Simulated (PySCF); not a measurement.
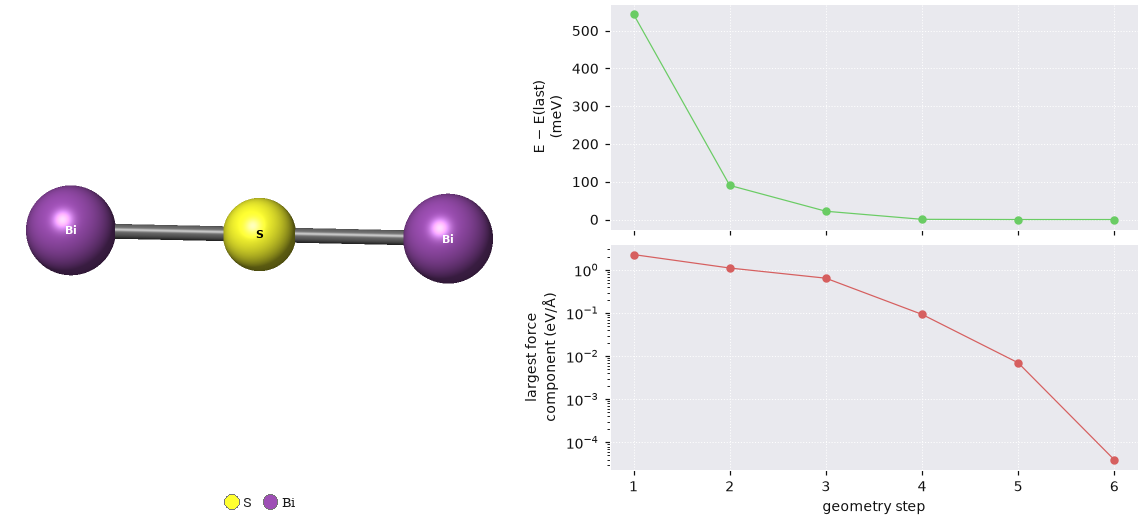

Beside the plot: the molecule at the start.

History of a geometry optimisation. The start has point group D∞h, which is kept. A held symmetry can leave a saddle point.

The run: Bi2S molecule, by PySCF, RKS-based PBE0, S def2-TZVP, Bi def2-TZVP with ECP60; non-relativistic Hamiltonian with scalar-relativistic core potentials; density fitting.

### How did the optimisation end?

The optimisation met its thresholds at geometry 6, counting the start as the first. The energy fell by about 540 meV from the first step to the last. The largest force component goes from about 2.3 eV/Å at the start to 4 × 10⁻⁵ eV/Å at the end.

Cost: the PySCF run behind this (3 atoms in its input) took 44 s on 4 threads (processor not recorded).
